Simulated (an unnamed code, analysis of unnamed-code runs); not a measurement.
**Charge state +2 of Cr_Li in LiF (Fm-3m)**

How does the lattice of LiF (Fm-3m) respond to Cr_Li at charge +2, and which states lie at the filling edge? The model is a cell of 64 host atoms with 1 Li taken out and 1 Cr put in.

Program: the unnamed code. Level of theory: plane-wave PAW DFT, LDA+U; relaxation of all atoms of a defect supercell at fixed charge in a uniform background. Results are calculated unless marked as measured.

## Step 1: The structure

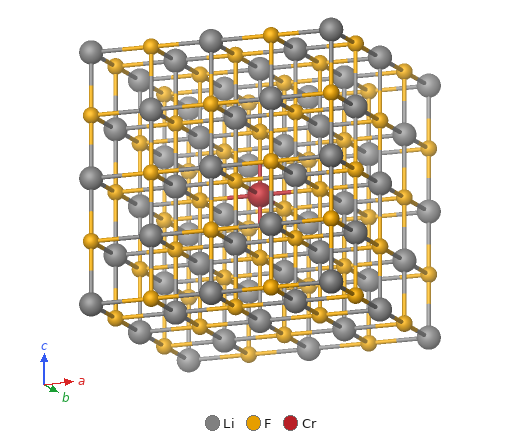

The starting structure, seen from a free direction (lithium grey, fluorine orange, chromium red). Some periodic images of atoms are drawn too.

The cell holds 64 atoms: 31 Li, 32 F and 1 Cr. Cell: a = 7.818 Å, b = 7.818 Å, c = 7.818 Å, α = 90.0°, β = 90.0°, γ = 90.0°. It derives from LiF (space group Fm-3m). Nearest the centre at fractional (0.500, 0.500, 0.500): Cr57 at 0.00 Å, F63 at 1.95 Å, F62 at 1.95 Å, F61 at 1.95 Å, F31 at 1.95 Å, F46 at 1.95 Å, F53 at 1.95 Å, Li12 at 2.76 Å. The cell carries charge +2.

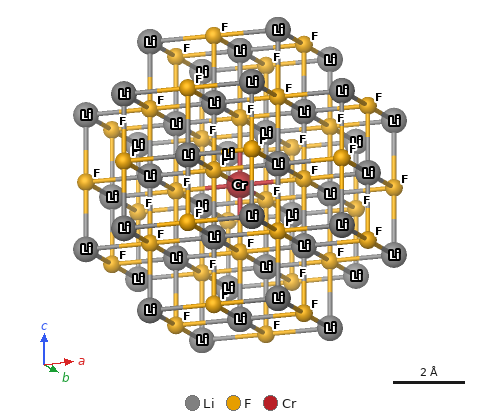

The atoms within 5 Å of the centre.

Screening for the image-charge correction: ε∞ = 2.11, ε0 = 7.43, computed on the host (DFPT, PBEsol, on the LDA cell), and a cell off the functional's own equilibrium shifts the ionic part.

The cell's shortest repeat is 7.8 Å.

The run is spin-polarised, with the moment locked to 1 μB.

## Step 2: Geometry, LDA+U (2 eV)

Each atom starts 0.05 Å or so off its site in a random direction: a symmetric start keeps its symmetry, and would miss off-centre moves and Jahn–Teller distortions. Forces are taken at the zone centre alone. The cell holds 2 electrons fewer than the neutral one, with a uniform background that keeps it neutral on the whole. The electron count is odd, so at least one spin is unpaired; this run locks the moment at 1 μB.

File qp2_M1.relax_smeared/input.yaml:

```yaml
crystal:
  lattice:
    - [7.81776848, 0.0, 0.0]
    - [0.0, 7.81776848, 0.0]
    - [0.0, 0.0, 7.81776848]
  atoms:
    - { symbol: Li, position: [0.0, 0.0, 0.0] }
    - { symbol: Li, position: [0.0, 0.25, 0.25] }
    - { symbol: Li, position: [0.25, 0.0, 0.25] }
    - { symbol: Li, position: [0.25, 0.25, 0.0] }
    - { symbol: F, position: [0.0, 0.0, 0.25] }
    - { symbol: F, position: [0.0, 0.25, 0.0] }
    - { symbol: F, position: [0.25, 0.0, 0.0] }
    - { symbol: F, position: [0.25, 0.25, 0.25] }
    - { symbol: Li, position: [0.0, 0.0, 0.5] }
    - { symbol: Li, position: [0.0, 0.25, 0.75] }
    - { symbol: Li, position: [0.25, 0.0, 0.75] }
    - { symbol: Li, position: [0.25, 0.25, 0.5] }
    - { symbol: F, position: [0.0, 0.0, 0.75] }
    - { symbol: F, position: [0.0, 0.25, 0.5] }
    - { symbol: F, position: [0.25, 0.0, 0.5] }
    - { symbol: F, position: [0.25, 0.25, 0.75] }
    - { symbol: Li, position: [0.0, 0.5, 0.0] }
    - { symbol: Li, position: [0.0, 0.75, 0.25] }
    - { symbol: Li, position: [0.25, 0.5, 0.25] }
    - { symbol: Li, position: [0.25, 0.75, 0.0] }
    - { symbol: F, position: [0.0, 0.5, 0.25] }
    - { symbol: F, position: [0.0, 0.75, 0.0] }
    - { symbol: F, position: [0.25, 0.5, 0.0] }
    - { symbol: F, position: [0.25, 0.75, 0.25] }
    - { symbol: Li, position: [0.0, 0.5, 0.5] }
    - { symbol: Li, position: [0.0, 0.75, 0.75] }
    - { symbol: Li, position: [0.25, 0.5, 0.75] }
    - { symbol: Li, position: [0.25, 0.75, 0.5] }
    - { symbol: F, position: [0.0, 0.5, 0.75] }
    - { symbol: F, position: [0.0, 0.75, 0.5] }
    - { symbol: F, position: [0.25, 0.5, 0.5] }
    - { symbol: F, position: [0.25, 0.75, 0.75] }
    - { symbol: Li, position: [0.5, 0.0, 0.0] }
    - { symbol: Li, position: [0.5, 0.25, 0.25] }
    - { symbol: Li, position: [0.75, 0.0, 0.25] }
    - { symbol: Li, position: [0.75, 0.25, 0.0] }
    - { symbol: F, position: [0.5, 0.0, 0.25] }
    - { symbol: F, position: [0.5, 0.25, 0.0] }
    - { symbol: F, position: [0.75, 0.0, 0.0] }
    - { symbol: F, position: [0.75, 0.25, 0.25] }
    - { symbol: Li, position: [0.5, 0.0, 0.5] }
    - { symbol: Li, position: [0.5, 0.25, 0.75] }
    - { symbol: Li, position: [0.75, 0.0, 0.75] }
    - { symbol: Li, position: [0.75, 0.25, 0.5] }
    - { symbol: F, position: [0.5, 0.0, 0.75] }
    - { symbol: F, position: [0.5, 0.25, 0.5] }
    - { symbol: F, position: [0.75, 0.0, 0.5] }
    - { symbol: F, position: [0.75, 0.25, 0.75] }
    - { symbol: Li, position: [0.5, 0.5, 0.0] }
    - { symbol: Li, position: [0.5, 0.75, 0.25] }
    - { symbol: Li, position: [0.75, 0.5, 0.25] }
    - { symbol: Li, position: [0.75, 0.75, 0.0] }
    - { symbol: F, position: [0.5, 0.5, 0.25] }
    - { symbol: F, position: [0.5, 0.75, 0.0] }
    - { symbol: F, position: [0.75, 0.5, 0.0] }
    - { symbol: F, position: [0.75, 0.75, 0.25] }
    - { symbol: Cr, position: [0.5, 0.5, 0.5], spin: 1.0 }
    - { symbol: Li, position: [0.5, 0.75, 0.75] }
    - { symbol: Li, position: [0.75, 0.5, 0.75] }
    - { symbol: Li, position: [0.75, 0.75, 0.5] }
    - { symbol: F, position: [0.5, 0.5, 0.75] }
    - { symbol: F, position: [0.5, 0.75, 0.5] }
    - { symbol: F, position: [0.75, 0.5, 0.5] }
    - { symbol: F, position: [0.75, 0.75, 0.75] }
  host:
    repeats: [2, 2, 2]
    atoms:
      - { symbol: Li, position: [0.0, 0.0, 0.0] }
      - { symbol: Li, position: [0.0, 0.5, 0.5] }
      # ... 6 more atoms of the perfect host
total_charge: 2
basis:
  ecutwfc: 420
  xc_grid: 2
hamiltonian:
  xc: lda
  hubbard: { sites: [{ species: Cr, l: d, u_eff: 2.0 }] }
kpoints:
  mp_grid: { grid: [1, 1, 1] }
magnetization:
  spin_polarized: true
  initial_magnetization: 1
  spin_locking: { lock_magnetization: hard }
scf:
  occupations: { method: fermi_dirac, width: 0.01 }
  max_iter: 60
output:
  forces: true
  charged_corrections:
    epsilon: 2.11
    static_epsilon: 7.43
    defect_position: [0.5, 0.5, 0.5]
relax:
  f_tol: 0.01
  max_steps: 80
  random_displacement: { amplitude: 0.05, seed: 8559 }
checkpoint:
  write: "../qp2_M1.relax_smeared.run"
  compress: false
  write_wavefunctions: true
  write_every: 100000
```

Run with:

```sh
dft run input.yaml --threads 4 --pin off --max-ram 7536MiB --backend cpu --events-out ev --progress --plain --runs-dir out
```

Numbers of over 12 decimals in the logs are rounded to 6 here.

Log:

```text
[... repeated set-up lines and file paths are left out, and long positions are rounded to six places ...]
Li: projections on atomic orbitals take those of the free atom 1s2 2s1, of charge +0.00 (hamiltonian.pseudopotentials.projection_atoms); the dataset's partial waves leave at most 8.9e-11 of an orbital's norm unspanned inside its sphere
F: projections on atomic orbitals take those of the free atom [He] 2s2 2p5, of charge +0.00 (hamiltonian.pseudopotentials.projection_atoms); the dataset's partial waves leave at most 1.6e-8 of an orbital's norm unspanned inside its sphere
Cr: projections on atomic orbitals take those of the free atom [Ne] 3s2 3p6 3d5 4s1, of charge +0.00 (hamiltonian.pseudopotentials.projection_atoms); the dataset's partial waves leave at most 7.0e-7 of an orbital's norm unspanned inside its sphere
Engine: dft, aarch64-unknown-linux-gnu
Pseudopotentials: kind: paw
Pseudopotential: Li, paw, valence charge 3, recommended cutoff 420 eV (normal), Li.paw
Pseudopotential: F, paw, valence charge 7, recommended cutoff 420 eV (normal), F.paw
Pseudopotential: Cr, paw, valence charge 14, recommended cutoff 420 eV (normal), Cr.paw
Functional definition: SPW92
  exchange = slater_x
  correlation = pw_c
Crystal: 64 atoms, lattice volume = 477.802 Å³
Basis set: ecut = 420 eV, 9315 PW (Γ), exchange–correlation on 108×108×108 points (8 copies of the dense FFT grid, shifted against one another)
Bands: 229, of which v1, the nominal top of the filled ones, is band 165 counted from 1 (164 counted from 0)
Symmetry: 1 space group operations
k-points: 1
Non-local potential: Li, projectors of the file, l = 0: 3, l = 1: 2, l = 2: 1
Non-local potential: F, projectors of the file, l = 0: 2, l = 1: 2, l = 2: 1
Non-local potential: Cr, projectors of the file, l = 0: 3, l = 1: 2, l = 2: 3, l = 3: 1
PAW form: soft (Blöchl's): semilocal exchange-correlation on the pseudo side does not see the compensation charge
PAW frozen core: F, regenerated for the run's functional, and the local potential with it (the file was generated under x = pbe(κ = 0.804, μ = 0.219515), c = pbe(β = 0.066725))
PAW frozen core: Cr, regenerated for the run's functional, and the local potential with it (the file was generated under x = pbe(κ = 0.804, μ = 0.219515), c = pbe(β = 0.066725))
PAW one-centre angular grid: Li, 110 points (default); XC on 64 Gauss nodes
PAW one-centre angular grid: F, 110 points (default); XC on 64 Gauss nodes
PAW one-centre angular grid: Cr, 590 points (default); XC on 64 Gauss nodes
Initial density: superposition of atomic densities (chi_scale 0.1, normalization cell, long waves kept (reshape's long-wave potential 0.72 eV rms))
Starting moments: Σ|m| = 1 μB on 1 of 64 sites
Initial wavefunctions: pseudopotential atomic-orbital guess
[...]
Free energy (F): -35085.768754 eV
Harris-Foulkes:  -35085.768769 eV  (|F-HF|=1.43e-5)
Internal energy: -35085.768754 eV  (E = F + TS)
E sigma→0 (E₀):  -35085.768754 eV
Fermi energy:    4.950745 (↑ 4.712048, ↓ 5.239894) eV
--- Per-component energies (eV) ---
  E_band       = -3759.562403
  E_kinetic    = 7651.202040
  E_local      = -21805.476125  (includes V_loc(G=0)·N_el)
  E_nonlocal   = 1492.087198
  E_hartree    = 7761.989435
  E_xc         = -2988.393702
  E_vxc        = -3870.656850  (∫ρ·V_xc dr)
  E_hubbard    = 1.068292  (on-site DFT+U / exact-exchange correction)
  E_vhub       = -2.160131  (the Hubbard potential's part of the band-sum identity)
  E_paw        = -7723.765054  (= ΣΔE_a)
  E_vpaw       = -2748.672430  (= ΣTr[D̂ρ^β])
  E_aug_tail   = 0.066431  (compensation charges beyond the density's cutoff)
  E_ewald      = -19478.536449
  E_core_change = 3.989180  (= ΣΔE_core)
  E_smearing   = -0.000000  (= −TS)
  E_closure    = 0.000000  (closes the sum)
  E_deformation_potential = 34.743288  (in the stress; not in F)
  Σ components = -35085.768754   (vs F -35085.768754, Δ=0.00e0)
--- Forces (eV/Å), atoms counted from 1 ---
  atom   1  Li    -0.00512388    -0.00364947    -0.00626629
  atom   2  Li    -0.00878523    -0.00286302    -0.00116796
  [... 9 atoms left out ...]
  atom  12  Li     0.00936407     0.02225859    -0.00496444
  [... 6 atoms left out ...]
  atom  19  Li     0.01881777    -0.00064671     0.01107034
  [... 11 atoms left out ...]
  atom  31  F      0.01778319    -0.02141674     0.01073541
  [... 2 atoms left out ...]
  atom  34  Li    -0.00634172     0.01741827     0.01783080
  [... 11 atoms left out ...]
  atom  46  F      0.01017624     0.00959678    -0.01445738
  [... 6 atoms left out ...]
  atom  53  F     -0.00835350     0.00335811     0.02125448
  [... 3 atoms left out ...]
  atom  57  Cr    -0.00580531     0.01307625    -0.00213909
  [... 3 atoms left out ...]
  atom  61  F     -0.00337505    -0.01418767    -0.00840081
  atom  62  F      0.00576377    -0.01817462     0.00369955
  atom  63  F     -0.01162550     0.00219856     0.00817441
  [... 1 atom left out ...]
  max |Σ_I F_I| component: 1.01e-3 eV/Å
--- Charged-cell corrections in eV (Makov–Payne, q = +2.000 e, ε = 7.430) ---
  F (periodic)     = -35085.768754  (uncorrected; the corrections below are reported, never added to it)
  E_corr1          = +1.406744  (monopole, q²α_M/2εL)
  F Makov-Payne    = -35084.362010  (F + E_corr1; no measured alignment; for a localised charge, not one spread in a band: unchecked)
  no potential alignment in this run, which stands beside a crystal: run the host's input off dft write-host-input, and read the two finished runs by dft place-levels (neither reads a slab, a wire or a sheet, whose cell leaves a vacuum)
--- Band table (eV) ---
  k-point 0 ↑: bands = ["-67.5700", "-39.5977", "-39.4922", "-38.8157", [... 221 left out ...] "19.3002", "19.3024", "19.6207", "19.7573"]
  k-point 0 ↓: bands = ["-66.6031", "-38.8803", "-38.1674", "-38.0634", [... 221 left out ...] "19.3033", "19.3037", "19.6912", "19.7582"]
End of that report.
Error: The SCF iterations of this step reached `scf.max_iter` = 60, one limit on all its SCFs together (except those of a hybrid's exchange cycles): 60 were made. To continue, set `scf.max_iter` higher. [...]
[key lines of the parts left out:]
Magnetization: 1.0000 μB (165.0000 up, 164.0000 down)
```

Run time: 67 s. Hardware: 4 threads of Arm Neoverse V2, shared host; peak memory 0.94 GiB.

The run stopped without converging, so none of its numbers is a property of the system.

The program's message: “Error: The SCF iterations of this step reached `scf.max_iter` = 60, one limit on all its SCFs together (except those of a hybrid's exchange cycles): 60 were made. To continue, set `scf.max_iter` highe …”

[Logs are printed without paths, hosts, clocks, repeated set-up lines and the standing remarks that a program may print on its own settings, such as how far it seeks lower states.]

[Hosts, paths, dates, database ids (printed as entryN), source tags and the programs' standing remarks are cut or masked in the printed files.]

[A defect's name tells the site on which it was built; relaxed atoms can leave that site.]

[For some hosts the program warned that the k-mesh of the response run may be too coarse for force constants and the static dielectric constant; such warnings are not shown here.]
